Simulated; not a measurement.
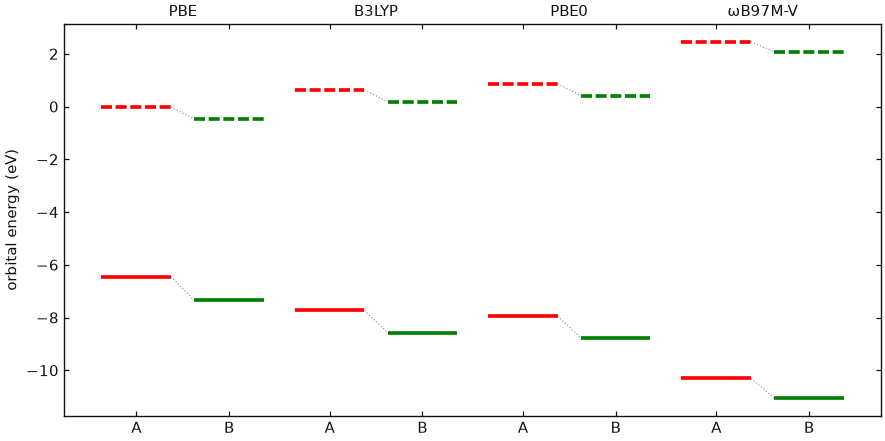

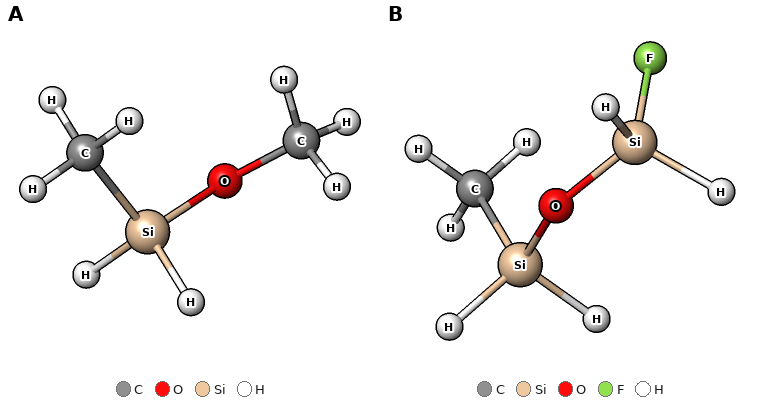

One change: A, C₂H₈OSi (SMILES CO[SiH2]C), becomes B, CH₇FOSi₂ (SMILES C[SiH2]O[SiH2]F). CH₃ on O is replaced by SiH₂F (bound through Si). HOMO (solid) and LUMO (dashed) computed in def2-TZVPP at PBE0-D4/def2-TZVP geometries, both minima by their frequencies, gas phase. Empty levels above zero depend strongly on the basis.

What does the change do to HOMO and LUMO?

PBE: the HOMO falls by 0.90 eV, the LUMO falls by 0.46 eV, and the separation goes from 6.43 to 6.87 eV. B3LYP: the HOMO falls by 0.84 eV, the LUMO falls by 0.45 eV, and the separation goes from 8.36 to 8.75 eV. PBE0: the HOMO falls by 0.81 eV, the LUMO falls by 0.47 eV, and the separation goes from 8.82 to 9.17 eV. ωB97M-V: the HOMO falls by 0.75 eV, the LUMO falls by 0.38 eV, and the separation goes from 12.77 to 13.13 eV.

Do the functionals agree on the effect?

They agree on the direction for both levels; the HOMO shift lies between −0.90 and −0.75 eV and the LUMO shift between −0.47 and −0.38 eV, while the separations themselves differ by up to 6.3 eV between functionals.

Note: one conformer of each flexible molecule.
